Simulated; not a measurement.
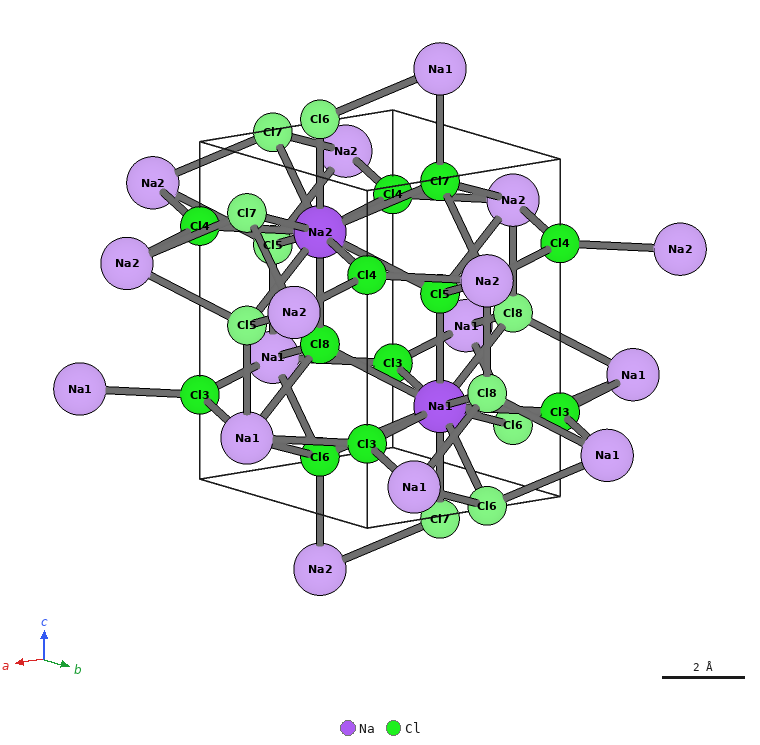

Fig. 1: The input geometry (ball-and-stick view of the cell of the calculation, seen at an oblique angle; neighbours outside the cell are drawn fainter; atoms are numbered from 1 in the order of the input).

Run report: NaCl₃, single-point calculation

The run: single-point calculation of NaCl₃ (P6₃/mmc, 8 atoms in the cell). Method and program: DFT PBE, scalar-relativistic, plane waves, PAW, no spin polarisation.

The structure was made by swapping elements on the sites of another compound; it need not be a known phase. It belongs to a series of runs on one base structure; here: anti-Na3As type (P6_3/mmc, No. 194). Figures and captions count atoms from 1; the log counts them from 0 in places.

### The program's output
```
Engine: dft, x86_64-unknown-linux-gnu
Pseudopotentials: kind: paw
Pseudopotential: Na, paw, valence charge 9, recommended cutoff 420 eV (normal), Na.paw
Pseudopotential: Cl, paw, valence charge 7, recommended cutoff 420 eV (normal), Cl.paw
Functional definition: PBE
  parameter kappa = 0.804
  parameter beta = 0.06672455060314922
  exchange = pbe_x(kappa = kappa, mu = beta*pi^2/3)
  correlation = pbe_c(beta = beta)
Crystal: 8 atoms, lattice volume = 204.135 Å³
Basis set: ecut = 420 eV, 3995 PW (Γ), exchange–correlation on 72×72×120 points (8 copies of the dense FFT grid, shifted against one another)
Bands: 38, of which v1, the nominal top of the filled ones, is band 30 counted from 1 (29 counted from 0)
Symmetry: 24 space group operations
Space group: P63/mmc (ITA 194), of the structure as read, at distance tolerance 5.9e-5 Å
k-points: 14 of 72
Non-local potential: Na, projectors of the file, l = 0: 3, l = 1: 2, l = 2: 1
Non-local potential: Cl, projectors of the file, l = 0: 2, l = 1: 2, l = 2: 2
PAW form: soft (Blöchl's): semilocal exchange-correlation on the pseudo side does not see the compensation charge
PAW one-centre angular grid: Na, 110 points (default); XC on 64 Gauss nodes
PAW one-centre angular grid: Cl, 110 points (default); XC on 64 Gauss nodes
Initial density: superposition of atomic densities (neutral atoms: chi_scale 0, normalization atom), corrected by the library's trained network
Initial wavefunctions: pseudopotential atomic-orbital guess
Functional: x = pbe(κ = 0.804, μ = 0.2195149727645171), c = pbe(β = 0.06672455060314922)
SCF iter   1: F=—  HF=-9452.897066 eV  |F-HF|=—  |Δ(HF+E_count)|=         —  Δρ=4.57e-3  dr2=3.06e-2  ethr=1.77e-3  ⟨swp⟩=8.0  Hψ=2192  notcnv=0  defer=9
preconditioner: auto → LDOS  [metal: Δε(μ)=0.015 eV  Ē_g=10.832 eV  σ=0.100 eV  W_gap=0.08  n_scr=36 (ndim 8)  ℏωp=17.2 eV  f_vac=0.031  D(μ)=22.27/eV (n_scr^D=312)  β→1.0]
SCF iter   2: F=—  HF=-9452.892792 eV  |F-HF|=—  |Δ(HF+E_count)|=   4.27e-3  Δρ=3.74e-3  dr2=1.74e-2  ethr=5.11e-5  ⟨swp⟩=2.2  Hψ=943  notcnv=0  defer=17
SCF iter   3: F=—  HF=-9452.889734 eV  |F-HF|=—  |Δ(HF+E_count)|=   3.06e-3  Δρ=6.44e-4  dr2=2.40e-3  ethr=2.90e-5  ⟨swp⟩=2.0  Hψ=541  notcnv=0  defer=17
SCF iter   4: F=—  HF=-9452.889656 eV  |F-HF|=—  |Δ(HF+E_count)|=   7.75e-5  Δρ=3.82e-4  dr2=5.20e-4  ethr=4.00e-6  ⟨swp⟩=1.0  Hψ=509  notcnv=0  defer=17
SCF iter   5: F=—  HF=-9452.889600 eV  |F-HF|=—  |Δ(HF+E_count)|=   5.64e-5  Δρ=2.27e-4  dr2=1.94e-4  ethr=8.67e-7  ⟨swp⟩=1.0  Hψ=509  notcnv=0  defer=17
SCF iter   6: F=—  HF=-9452.889581 eV  |F-HF|=—  |Δ(HF+E_count)|=   1.85e-5  Δρ=6.16e-5  dr2=1.91e-5  ethr=3.24e-7  ⟨swp⟩=1.0  Hψ=509  notcnv=0  defer=17
SCF iter   7: F=—  HF=-9452.889412 eV  |F-HF|=—  |Δ(HF+E_count)|=   1.69e-4  Δρ=1.62e-5  dr2=7.48e-7  ethr=3.18e-8  ⟨swp⟩=2.0  Hψ=921  notcnv=0  defer=17
SCF iter   8: F=-9452.889412 eV  HF=-9452.889412 eV  |F-HF|=3.28e-8  |Δ(HF+E_count)|=   1.09e-7  Δρ=5.13e-6  dr2=6.81e-8  ethr=1.67e-10  ⟨swp⟩=9.0  Hψ=2426  notcnv=0
SCF 1 converged in 8 iterations: F = -9452.889412 eV  dr2 = 6.81e-8
  greatest PAW one-centre occupation: 0.999 electrons in one spin orbital (limit 2), on the Na atom at site 1 (counted from 0), in its partial waves of l = 0
```

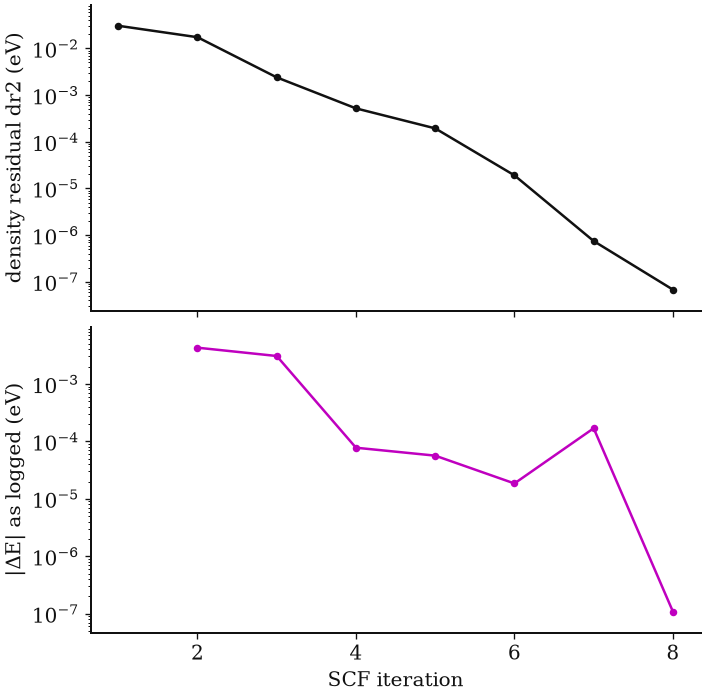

Fig. 2: Convergence of the self-consistent field: density residual dr2 and size of the energy change against the SCF iteration. The residual falls at every step.

```
SCF converged after 8 iterations
Free energy (F): -9452.889412 eV
Harris-Foulkes:  -9452.889412 eV  (|F-HF|=3.28e-8)
Internal energy: -9452.775922 eV  (E = F + TS)
E sigma→0 (E₀):  -9452.832667 eV
Entropy (-TS):   -0.113490 eV (-14.186 meV/atom)
Fermi energy:    0.801471 eV
--- Per-component energies (eV) ---
  E_band       = -608.224822
  E_kinetic    = 1195.558390
  E_local      = -4124.969394  (includes V_loc(G=0)·N_el)
  E_nonlocal   = 401.421091
  E_hartree    = 1400.030673
  E_xc         = -712.772720
  E_vxc        = -821.449900  (∫ρ·V_xc dr)
  E_paw        = -4480.032751  (= ΣΔE_a)
  E_vpaw       = -58.846131  (= ΣTr[D̂ρ^β])
  E_aug_tail   = 0.000475  (compensation charges beyond the density's cutoff)
  E_ewald      = -3132.011684
  E_smearing   = -0.113490  (= −TS)
  E_closure    = 0.000000  (closes the sum)
  Σ components = -9452.889412   (vs F -9452.889412, Δ=0.00e0)
--- Forces (eV/Å), atoms counted from 1 ---
  atom   1  Na    -0.00000000    -0.00000000     0.00000000
  atom   2  Na     0.00000000     0.00000000     0.00000000
  atom   3  Cl    -0.00000000    -0.00000000     0.00000000
  atom   4  Cl    -0.00000000     0.00000000     0.00000000
  atom   5  Cl     0.00000000    -0.00000000    -0.16476517
  atom   6  Cl    -0.00000000     0.00000000    -0.16476517
  atom   7  Cl    -0.00000000    -0.00000000     0.16476517
  atom   8  Cl    -0.00000000     0.00000000     0.16476517
  max |Σ_I F_I| component: 5.55e-17 eV/Å
--- Stress (GPa, compression-positive) ---
       -1.838912       0.000000       0.000000
        0.000000      -1.838912       0.000000
        0.000000       0.000000       0.619089
  P = ⅓ Tr σ = -1.0196 GPa (-10.196 kbar)
--- Band table (eV; the first three rows and the last of 14) ---
  k-point 0: bands = ["-48.8866", "-48.8866", "-20.8031", "-20.8014", "-20.7954", "-20.7954", "-20.7952", "-20.7952", "-13.0556", "-12.5878", "-12.4867", "-11.8998", "-11.8978", "-11.8205", "-1.4733", "-1.3442", "-1.3070", "-1.3070", "-0.9831", "-0.9831", "-0.6837", "-0.6837", "-0.2540", "-0.2495", "-0.0176", "-0.0176", "0.3268", "0.3268", "0.3594", "0.6677", "0.6677", "0.8367", "6.7490", "8.1607", "9.2112", "9.2112", "10.2416", "10.3022"]
  k-point 1: bands = ["-48.8866", "-48.8866", "-20.8023", "-20.8023", "-20.7953", "-20.7953", "-20.7953", "-20.7953", "-12.9086", "-12.9086", "-12.1336", "-12.1336", "-11.8325", "-11.8325", "-1.4102", "-1.4102", "-1.1886", "-1.1886", "-1.1886", "-1.1886", "-0.3682", "-0.3682", "-0.3682", "-0.3682", "-0.1381", "-0.1381", "0.4396", "0.4396", "0.5609", "0.5609", "0.5609", "0.5609", "7.5891", "7.5891", "9.5489", "9.5489", "9.5489", "9.5489"]
  k-point 2: bands = ["-48.8866", "-48.8866", "-20.8030", "-20.8014", "-20.7959", "-20.7958", "-20.7954", "-20.7953", "-12.9954", "-12.5671", "-12.4515", "-11.9347", "-11.9323", "-11.8755", "-1.6825", "-1.5147", "-1.4930", "-1.2854", "-0.9333", "-0.9006", "-0.7501", "-0.6672", "-0.5080", "0.0154", "0.0993", "0.1662", "0.2522", "0.3870", "0.4891", "0.7035", "0.7325", "0.7987", "7.1920", "8.1428", "8.8489", "9.4404", "9.9995", "10.5578"]
  k-point 13: bands = ["-48.8866", "-48.8866", "-20.8021", "-20.8021", "-20.7971", "-20.7971", "-20.7963", "-20.7963", "-12.5990", "-12.5990", "-12.1948", "-12.1948", "-12.0986", "-12.0986", "-1.7899", "-1.7899", "-1.7410", "-1.7410", "-1.4498", "-1.4498", "-0.3903", "-0.3903", "-0.1547", "-0.1547", "0.4014", "0.4014", "0.4058", "0.4058", "0.8547", "0.8547", "0.8992", "0.8992", "8.4559", "8.4559", "10.3113", "10.3113", "10.4735", "10.4735"]
```

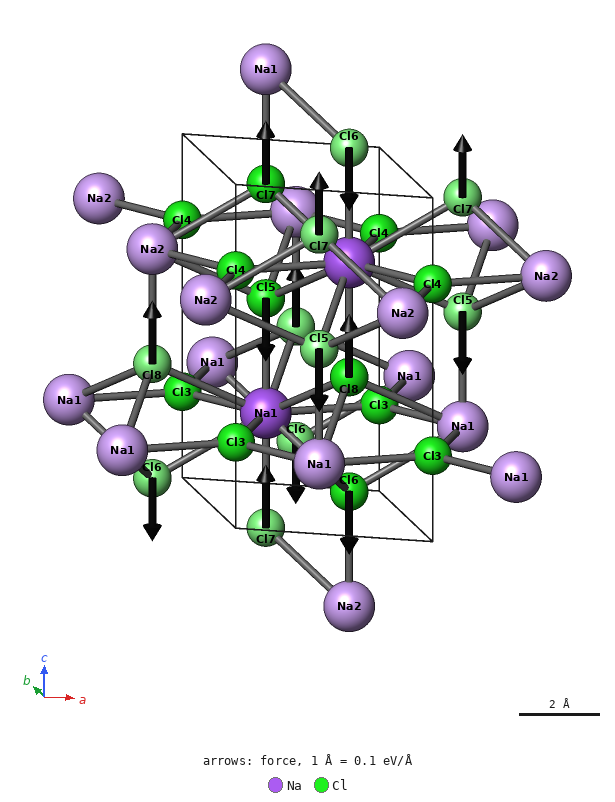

Fig. 3: Forces on the atoms as black arrows (ball-and-stick view of the cell of the calculation, seen slightly off an axis; neighbours outside the cell are drawn fainter; atoms are numbered from 1 in the order of the input). The largest act on Cl5, Cl6, Cl7, Cl8 (0.16 eV/Å). The geometry is not a stationary point of this energy.

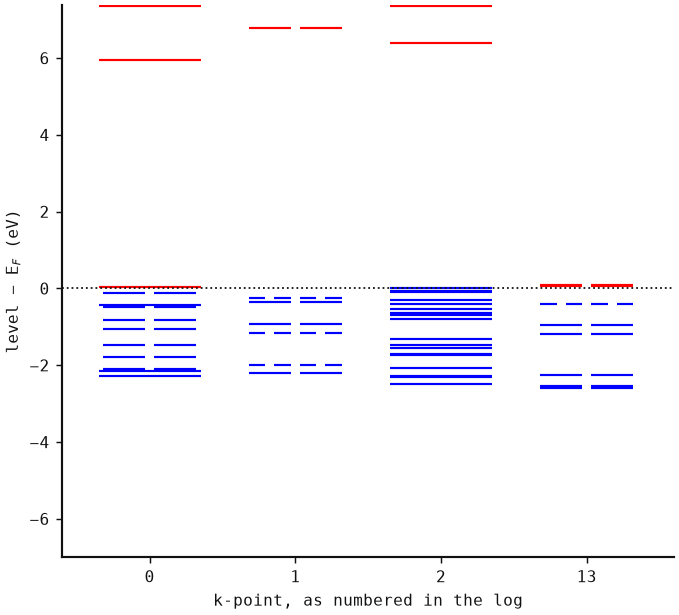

Fig. 4: Kohn–Sham levels near the Fermi level (dotted) at the few k-points that the log prints; levels within 0.02 eV of each other stand side by side. The system is metallic on the full mesh.

This output came from the following input.

### The input
```yaml
crystal:
  lattice:
    - [5.128962037, 0.0, 0.0]
    - [-2.5644810185, 4.4418114191, 0.0]
    - [0.0, 0.0, 8.9604233236]
  atoms:
    - { symbol: Na, position: [0.3333333333, 0.6666666667, 0.25] }
    - { symbol: Na, position: [0.6666666667, 0.3333333333, 0.75] }
    - { symbol: Cl, position: [0.0, 0.0, 0.25] }
    - { symbol: Cl, position: [0.0, 0.0, 0.75] }
    - { symbol: Cl, position: [0.3333333333, 0.6666666667, 0.5833] }
    - { symbol: Cl, position: [0.6666666667, 0.3333333333, 0.0833] }
    - { symbol: Cl, position: [0.3333333333, 0.6666666667, 0.9167] }
    - { symbol: Cl, position: [0.6666666667, 0.3333333333, 0.4167] }
basis:
  ecutwfc: 420
kpoints:
  mp_grid: { grid: [6, 6, 2] }
hamiltonian:
  xc: pbe
scf:
  occupations: { method: gaussian, width: 0.1 }
  lower_state_search: "off"
output:
  forces: true
  stress: true
  eigenvalues: true
```

Run as:
```bash
dft run input.yaml --threads 1 --pin off --max-ram 2560MiB --backend cpu --events-out ev --progress --plain --runs-dir out
```

### Summary

- outcome: converged
- space group (tolerance 0.01 Å): P6₃/mmc (194)
- electrons treated: 60
- free energy: −9452.8894 eV
- Fermi energy: 0.801 eV
- gap on the k-point mesh: none (metallic)
- pressure: −1.02 GPa
- largest force (length of the vector): 0.165 eV/Å
- hardware: 1 thread of Intel Xeon @ 2.50GHz (Skylake/Cascade Lake), 192 GiB of memory available, shared host
- wall time: 8.6 s
- peak memory: 0.45 GiB
